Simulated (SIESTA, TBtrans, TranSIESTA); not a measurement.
# Green-function transport: 4 layers of NaF(001) between Nb(100) leads, part 4 of 4

How does 4 layers of NaF(001) between Nb(100) leads carry current as the voltage rises? The current runs along the third cell vector; the first and last atoms are layers of the leads.

SIESTA 5.4.2, TranSIESTA 5.4.2 and TBtrans 5.4.2; PBEsol, numerical atomic orbitals (SZP), PseudoDojo norm-conserving files converted to PSML; Green functions with half-infinite leads (the session's first sound run).

So far, transmission at the Fermi level: step 4 (transmission at zero bias) 0.00328; step 6 (bias -0.3 V) 0.00257. Also open channels of the lead: step 4 2.74.

**8. Transmission and current under bias, bias -0.6 V**

This step: PBEsol, numerical atomic orbitals (SZP), PseudoDojo norm-conserving files converted to PSML; open system by non-equilibrium Green functions (TBtrans 5.4.2).

TBT.fdf

```
TS.Voltage -0.6 eV
%block TBT.k
  16 0 0 0.0
  0 16 0 0.0
  0 0 1 0.0
%endblock TBT.k
%block TBT.Contour.line
  from -1.02 eV to 1.02 eV
  delta 0.04 eV
  method mid-rule
%endblock TBT.Contour.line
TBT.T.Bulk true
TBT.DOS.Gf true
TBT.T.Eig 0
TBT.Elecs.Eta 0.0001 eV
%include DEV.fdf
```

Started as:

```
> OMP_NUM_THREADS=1 mpirun -n 4 tbtrans TBT.fdf > main.tbt-0.6.out
```

The program printed:

```text
[set-up: chosen lines alone; mixer, timer, moment and ruler lines and repeats of a warning are left out throughout]
                           *  WELCOME TO TBtrans  *
reinit: Reading from file TBT.fdf
reinit: System Label: DEV
tbt: Number of transport k-points = 130
tbt: Electronic temperature (reference)             =  300.0000 K
tbt: Voltage                                        =   -0.6000 Volts
tbt:           >> Electrodes <<
tbt: >> Left
tbt:   Chemical shift                               =   -0.300000 eV
[...]
tbt:   Chemical shift                               =    0.300000 eV
tbt:   Electronic temperature                       =  300.000000 K
tbt:   Electrode self-energy imaginary Eta          =  0.1000E-03 eV
ts:              >> TBtrans contour <<
 Left principal cell is perfect!
 Right principal cell is perfect!
Region (12): [A]-device
  [ 5 -- 16 ]
  [ 1 -- 4 ]
  [ 17 -- 20 ]
  [ 12 -- 16 ]
Region (3): [TRI] device region
tbt: [memory] sum of electrode and sparse: 4.795 MB
tbt: Estimated file size of DEV.TBT.nc: 5.750 MB
[...]
Currents (ensure entire Fermi function window):
Left -> Right, V [V] / I [A]: -.600000     V / -.312465E-07 A
Left -> Right, V [V] / P [W]: -.600000     V / -.163499E-07 W
```

Wall time 29 s (4 MPI ranks of Arm Neoverse V2, shared host); peak memory 0.18 GiB.

Numbers from this step:

```yaml
transmission_at_the_fermi_level: 7.39e-5
current: -6.25e-8 A, both spins
```

One spin; bias -0.6 V. The transmission by energy, zero at the mean Fermi level:

```tsv
energy (eV)	transmission
-1.000	1.6e-5
-0.880	1.8e-5
-0.760	2.7e-5
-0.640	1.3e-4
-0.520	7.1e-5
-0.400	9.3e-5
-0.280	9.1e-5
-0.160	1.8e-4
-0.040	2.1e-4
0.000	7.4e-5
0.040	1.7e-4
0.160	0.00254
0.280	0.00466
0.400	0.0133
0.440	0.0141
0.520	0.00807
0.640	0.00700
0.760	0.0326
0.880	0.0485
1.000	0.0512
```

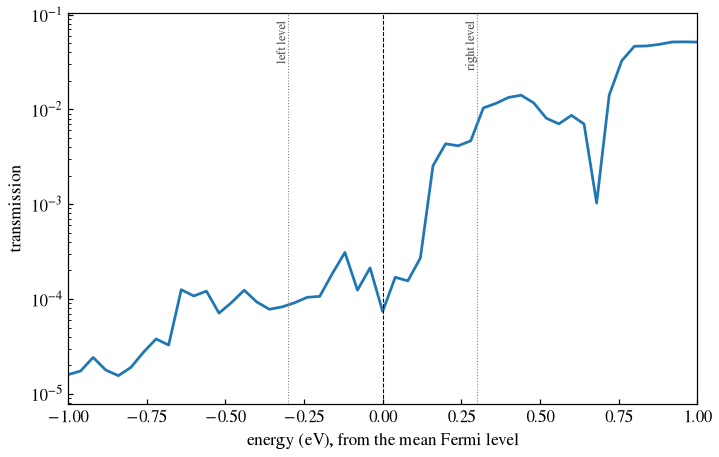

Transmission, plotted against energy.

The current is -62.5 nA for both spins, so I/V is 0.00134 G0. TBtrans prints one spin, half of that. By hand: Landauer's sum over the window from -0.3 to 0.3 eV: T at five even points is 8.7e-5, 2.2e-4, 7.4e-5, 0.00198, 0.00750, Simpson's rule gives a mean of 0.00138, and I ≈ 77.48 µS × 0.00138 × -0.6 V = -63.9 nA, with sharp Fermi edges.

**9. The open system under bias, bias -0.9 V**

This step: PBEsol, numerical atomic orbitals (SZP), PseudoDojo norm-conserving files converted to PSML; open system by non-equilibrium Green functions (TranSIESTA 5.4.2).

The bias moves on to -0.9 V from the last converged density.

DEV.fdf

```
SystemLabel DEV
NumberOfAtoms 20
NumberOfSpecies 3
%block ChemicalSpeciesLabel
  1 41 Nb
  2 9 F
  3 11 Na
%endblock ChemicalSpeciesLabel
LatticeConstant 1.0 Ang
%block LatticeVectors
  3.320000 0.000000 0.000000
  0.000000 3.320000 0.000000
  0.000000 0.000000 30.160000
%endblock LatticeVectors
AtomicCoordinatesFormat Ang
%block AtomicCoordinatesAndAtomicSpecies
  0.000000 0.000000 0.830000 1
  1.660000 1.660000 2.490000 1
  0.000000 0.000000 4.150000 1
  1.660000 1.660000 5.810000 1
  0.000000 0.000000 7.470000 1
  1.660000 1.660000 9.130000 1
  1.660000 1.660000 11.630000 2
  0.000000 0.000000 11.630000 3
  0.000000 0.000000 13.930000 2
  1.660000 1.660000 13.930000 3
  1.660000 1.660000 16.230000 2
  0.000000 0.000000 16.230000 3
  0.000000 0.000000 18.530000 2
  1.660000 1.660000 18.530000 3
  0.000000 0.000000 21.030000 1
  1.660000 1.660000 22.690000 1
  0.000000 0.000000 24.350000 1
  1.660000 1.660000 26.010000 1
  0.000000 0.000000 27.670000 1
  1.660000 1.660000 29.330000 1
%endblock AtomicCoordinatesAndAtomicSpecies
XC.Functional GGA
XC.Authors PBEsol
PAO.BasisSize SZP
PAO.EnergyShift 0.01 Ry
PAO.SplitNorm 0.15
Mesh.Cutoff 300 Ry
ElectronicTemperature 300 K
Spin non-polarized
MaxSCFIterations 120
SCF.MustConverge true
SCF.DM.Tolerance 0.002
SCF.H.Tolerance 0.03 eV
TS.SCF.DM.Tolerance 0.0001
TS.SCF.H.Tolerance 3.675e-04 Ry
SCF.Mixer.Method Pulay
SCF.Mixer.Weight 0.05
SCF.Mixer.History 4
WriteMullikenPop 1
%block kgrid.MonkhorstPack
  8 0 0 0.0
  0 8 0 0.0
  0 0 2 0.0
%endblock kgrid.MonkhorstPack
%block TS.Elecs
  Left
  Right
%endblock TS.Elecs
%block TS.Elec.Left
  HS ELEC.TSHS
  DM-init bulk
  chemical-potential Left
  semi-inf-direction -A3
  electrode-position 1
  bulk true
  Eta 0.0001 eV
  Out-of-core true
  tbt.Out-of-core false
%endblock TS.Elec.Left
%block TS.Elec.Right
  HS ELEC.TSHS
  DM-init bulk
  chemical-potential Right
  semi-inf-direction +A3
  electrode-position end -1
  bulk true
  Eta 0.0001 eV
  Out-of-core true
  tbt.Out-of-core false
%endblock TS.Elec.Right
%block TS.ChemPots
  Left
  Right
%endblock TS.ChemPots
%block TS.ChemPot.Left
  mu V/2
  contour.eq
    begin
      C-Left
      T-Left
    end
%endblock TS.ChemPot.Left
%block TS.Contour.C-Left
  part circle
  from -80.0 eV + V/2 to -10 kT + V/2
  points 40
  method g-legendre
%endblock TS.Contour.C-Left
%block TS.Contour.T-Left
  part tail
  from prev to inf
  points 10
  method g-fermi
%endblock TS.Contour.T-Left
%block TS.ChemPot.Right
  mu -V/2
  contour.eq
    begin
      C-Right
      T-Right
    end
%endblock TS.ChemPot.Right
%block TS.Contour.C-Right
  part circle
  from -80.0 eV - V/2 to -10 kT - V/2
  points 40
  method g-legendre
%endblock TS.Contour.C-Right
%block TS.Contour.T-Right
  part tail
  from prev to inf
  points 10
  method g-fermi
%endblock TS.Contour.T-Right
TS.Elecs.Neglect.Principal true
TS.Contours.Eq.Pole 2.5 eV
%block TS.Contours.nEq
  neq
%endblock TS.Contours.nEq
%block TS.Contour.nEq.neq
  part line
  from -|V|/2 - 5 kT to |V|/2 + 5 kT
  delta 0.02 eV
  method mid-rule
%endblock TS.Contour.nEq.neq
Diag.ParallelOverK true
SaveElectrostaticPotential true
DM.UseSaveDM true
SolutionMethod transiesta
TS.Voltage -0.9 eV
TS.SCF.dQ.Converge false
TS.Contours.nEq.Eta 0.005 eV
```

Started as:

```
> OMP_NUM_THREADS=1 mpirun -n 4 siesta DEV.fdf > main.scf-0.9.out
```

The program printed:

```text
[set-up: chosen lines alone; mixer, timer, moment and ruler lines and repeats of a warning are left out throughout]
                           *  WELCOME TO SIESTA  *
reinit: Reading from file DEV.fdf
reinit: System Label: DEV
Semicore shell(s) with  8 electrons included in the valence for Nb
Semicore shell(s) with  8 electrons included in the valence for Na
# WARNING: This information might be incomplete!
siesta: System type = bulk
initatomlists: Number of atoms, orbitals, and projectors:     20   224   300
redata: Spin configuration                          = none
redata: Mesh Cutoff                                 =   300.0000 Ry
redata: Max. number of SCF Iter                     =      120
Total number of electrons:   220.000000
siesta: k-grid: Number of k-points = 77
Electrode: Left has very few k-points in the semi-infinite direction, at least 20 is recommended.
ts: Voltage                                         =   -0.9000 Volts
ts: Electronic temperature                          =  300.000000 K
ts: Solution method                                 =    BTD
ts:           >> Electrodes <<
ts: >> Left
ts:   Semi-infinite direction for electrode         = negative wrt. E3
ts:   Chemical shift                                =   -0.450000 eV
ts:   Electronic temperature                        =  300.000000 K
ts:   Bulk H, S in electrode region                 =    T
ts: >> Right
ts:   Semi-infinite direction for electrode         = positive wrt. E3
ts:   Chemical shift                                =    0.450000 eV
ts:   Electronic temperature                        =  300.000000 K
ts:   Bulk H, S in electrode region                 =    T
ts:            >> Residual contour <<
ts:    Number of poles                              =   16
ts:    Number of poles                              =   16
ts:          >> Equilibrium contour <<
ts:         >> non-Equilibrium contour <<
 Left principal cell is perfect!
 Right principal cell is perfect!
Attempting to read DM, EDM from TSDE file... Succeeded...
                     *  WELCOME TO TRANSIESTA  *
InitMesh: MESH = 36 x 36 x 320 = 414720
InitMesh: Mesh cutoff (required, used) =   300.000   311.128 Ry
[...]
transiesta: Charge distribution, target =    220.00000
Total charge                  [Q]  :    219.98846
Device                        [D]  :    114.80763
Left                          [E1] :    50.78691
Left                 / device [C1] :     1.19624
Right                         [E2] :    50.78691
Right                / device [C2] :     1.19768
Other                         [O]  :      1.21309
Excess charge                [dQ]  : -1.15420E-02
ts-q:         D        E1        C1        E2        C2         dQ
ts-q:   115.141    50.787     0.605    50.787     1.426 -0.410E-01
[...]
iscf     Eharris(eV)        E_KS(eV)     FreeEng(eV)     dDmax    Ef(eV) dHmax(eV)
ts-scf:    1   -33460.429877   -33511.143324   -33511.143324  0.081846 -4.490169 36.894431
ts-q:   167.944    50.787     1.710    50.787  -106.034 -0.536E+02
ts-scf:    2   164027.594771    30949.021257    30949.021257 28.227226 -4.490169**********
[... further lines left out ...]
ts-scf:  118   -33538.694644   -33538.604160   -33538.604160  0.001197 -4.490169  0.093149
ts-q:   114.810    50.787     1.195    50.787     1.200 -0.770E-02
ts-scf:  119   -33538.782838   -33538.692466   -33538.692466  0.002915 -4.490169  0.045451
ts-q:   114.807    50.787     1.196    50.787     1.195 -0.148E-01
ts-scf:  120   -33538.468416   -33538.582246   -33538.582246  0.006998 -4.490169  0.061460
SCF_NOT_CONV: SCF did not converge in maximum number of steps (required).
[...]
Stopping Program from Node:    0
```

It took 14 min on 4 MPI ranks; peak memory 0.96 GiB.

The run stopped without converging, so none of its numbers is a property of the system.

Under bias the cycle did not settle; smaller steps in voltage or gentler mixing are the usual cure. The sweep ends here.

**10. Current against voltage**

This step: PBEsol, numerical atomic orbitals (SZP), PseudoDojo norm-conserving files converted to PSML; open system by non-equilibrium Green functions (SIESTA post-processed).

The currents of all voltages are gathered, beside the estimate that a fixed zero-bias T(E) would give.

Table of current through one cell, both spins by bias:

```tsv
bias (V)	self-consistent (nA)	from the zero-bias transmission (nA)
0.000	0	0
-0.300	-24.0	-162
-0.600	-62.5	-374
```

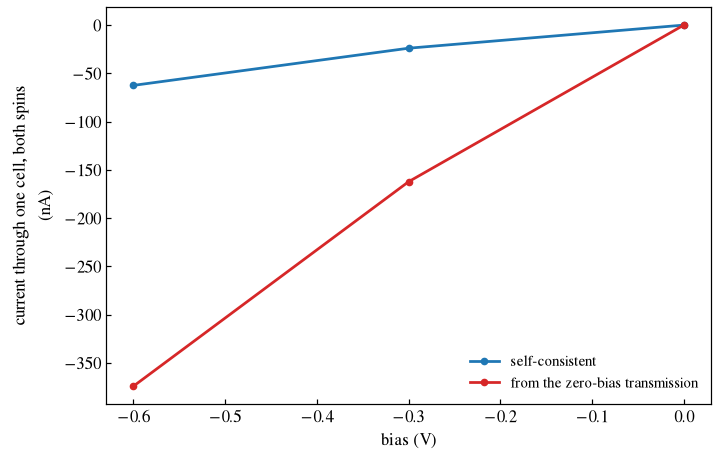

Current through one cell, both spins, plotted against bias.

**11. What came out**

| Property | Result |
| --- | --- |
| conductance, first run | 0.00385 G₀ |
| current at -0.6 V, first run | -62.5 nA |

The junction conducts 0.00385 G0 at zero bias and carries -62.5 nA at -0.6 V. The junction passes 0.14 % of what the lead's channels allow, which is tunnelling. At -0.6 V the self-consistent current is 0.17 times what the zero-bias transmission gives. At -0.6 V, 100 % of the bias drops between the leads' faces. The geometry stands as built, unrelaxed; at zero bias the first case bears forces up to 1.3 eV/Å on atoms away from the electrode layers. Under bias the drop is one-sided, so the current's departure from the zero-bias estimate wants care. The transverse mesh and the energy step were not refined, so the conductance is not shown to be converged. TranSIESTA warns that the electrodes have fewer than the 20 k-points along the current that it recommends. The barrier is strained to the lead's lattice, with one termination and registry; semilocal functionals give it too small a gap.

[Logs are printed without paths, hosts, clocks, repeated set-up lines and the standing remarks that a program may print on its own settings, such as how far it seeks lower states.]

[Hosts, paths, dates, database ids (printed as entryN), source tags and the programs' standing remarks are cut or masked in the printed files.]

[The hand estimate by Mott's formula is printed only where it lies within 25 % of the full integral.]
